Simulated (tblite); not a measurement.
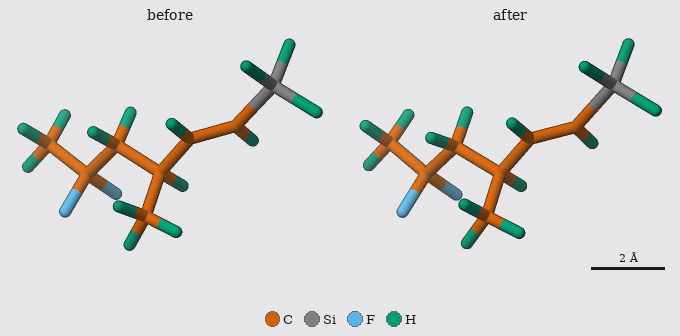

The structure of C7H14F2Si before (left) and after (right) a relaxation, at one scale.

The picture is a stick view, seen at a tilt.

The calculation used GFN2-xTB geometry optimisation, gas phase (tblite). 

What changed between the two?

The atom that moves furthest after the best rigid fit is an H atom (0.20 Å). Largest moves by element: H 0.20 Å, F 0.10 Å, C 0.08 Å, Si 0.03 Å. Some distances before and after: C–Si 1.834 → 1.878 Å, C–C 1.528 → 1.502 Å, H–Si 1.487 → 1.465 Å, C–C 1.346 → 1.326 Å. Among the angles between lasting bonds that change: Si–C–H 114.1° → 117.2°, C–C–H 120.4° → 117.8°, C–C–C 122.8° → 125.3°. After 61 geometry steps the energy has fallen by 14.3 kJ/mol. The run took 0.63 s on 1 thread of Arm Neoverse V1, on a shared host.
